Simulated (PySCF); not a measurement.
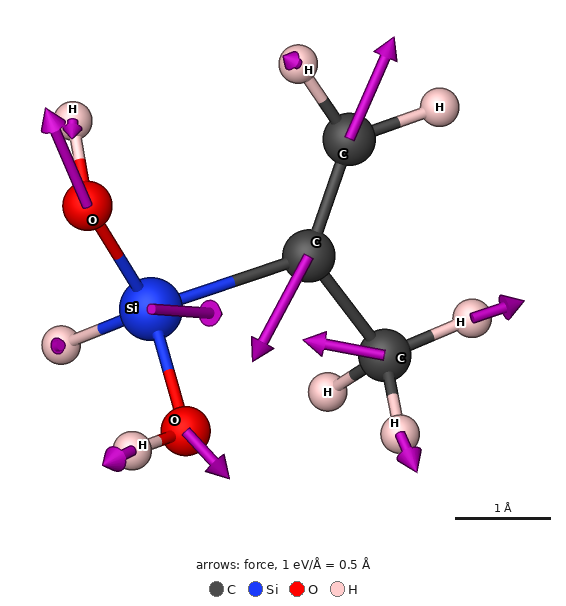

Starting geometry of C₃H₈O₂Si with the computed forces as purple arrows. The picture is a ball-and-stick view, seen at a tilt.

The start comes from GFN2-xTB. Its atoms were then displaced at random by about 0.01 Å.

These are results of PBE0-D3(BJ)/def2-SVP geometry optimisation, gas phase (PySCF 2.14.0, density-fitted response routines), not measurements. 

### Is this structure relaxed? If not, where do the atoms go?

It isn't relaxed: the largest force vector, on the Si atom, is 2.68 eV/Å. The final displacements have little in common with the starting forces (cosine between the two patterns 0.16). The largest move after the best rigid fit is that of an H atom, 0.44 Å. By element the largest moves are H 0.44 Å, O 0.28 Å, Si 0.12 Å, C 0.06 Å. Near-neighbour distances that change, for instance: O–Si 1.601 → 1.665 Å, C–Si 1.916 → 1.862 Å, C–C 1.303 → 1.341 Å, C–H 1.066 → 1.101 Å. Among the angles between lasting bonds that change: H–C–H 113.0° → 117.0°, C–C–Si 121.5° → 117.9°, C–C–H 124.5° → 121.2°. Among other motions, groups turn about O–Si by about 45°, O–Si by about 25°. After 13 geometry steps the energy has fallen by 0.290 eV.

The PBE0-D3(BJ)/def2-SVP geometry optimisation behind this (14 atoms in its input) took 84 s of wall time on one thread of Arm Neoverse V1, with a peak memory of 0.5 GiB. The host was shared with other jobs, which can slow a run.
